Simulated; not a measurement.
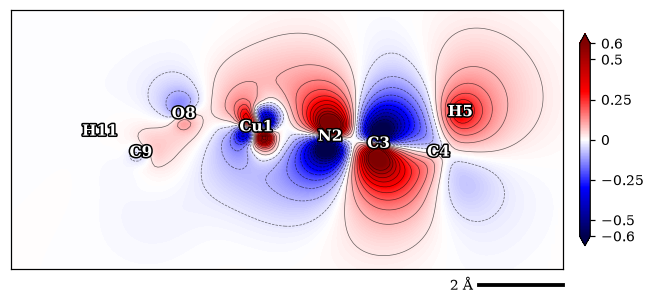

The picture shows: C₃H₆CuNO. One frontier orbital on the plane of atoms O8, C9 and H11 (values in Å⁻³ᐟ²; the overall sign is arbitrary).

Geometry: r2SCAN-D4/def2-SVP.

Computed with RKS PBE0-D4/def2-TZVP.

The calculation's input:

```
crystal:
  periodic: [false, false, false]
  atoms:
    - {symbol: Cu, position_ang: [0.044362, -0.361335, -0.869286]}
    - {symbol: N, position_ang: [0.046339, -0.453256, 0.912165]}
    - {symbol: C, position_ang: [0.047894, -0.493939, 2.078748]}
    - {symbol: C, position_ang: [0.047504, -0.544872, 3.523999]}
    - {symbol: H, position_ang: [0.050138, -1.591468, 3.866336]}
    - {symbol: H, position_ang: [-0.849120, -0.047217, 3.925647]}
    - {symbol: H, position_ang: [0.940106, -0.041646, 3.927880]}
    - {symbol: O, position_ang: [0.055540, -0.363805, -2.633860]}
    - {symbol: C, position_ang: [-0.067734, 0.724926, -3.474387]}
    - {symbol: H, position_ang: [-1.025293, 1.286623, -3.357417]}
    - {symbol: H, position_ang: [-0.033804, 0.403265, -4.539413]}
    - {symbol: H, position_ang: [0.744069, 1.482733, -3.360433]}
basis:
  gaussian: {orbitals: def2-TZVP, initial_orbitals: start.molden}
hamiltonian: {xc: pbe0, dispersion: d4}
scf: {omitted_lower_state_checks: [starts]}
output: {orbitals: {seedname: orbitals}}
```

Run with:

```sh
dft run in.yaml --threads 4 --pin off --events-out ev --progress --plain --max-ram 4787MiB
```

**Which orbital is it: HOMO or LUMO?**

The LUMO, at −0.81 eV. It lies mainly on C3 (about 35 %), N2 (about 30 %), Cu1 (about 10 %), C4 (about 10 %) and H5 (about 10 %); π-antibonding (π*) across C3–N2.

Timing: the PBE0-D4/def2-TZVP single point behind this (12 atoms in its input) needed 4.1 s on 4 threads of Arm Neoverse V2. The host was shared, so the time is rough. The program was a development build.
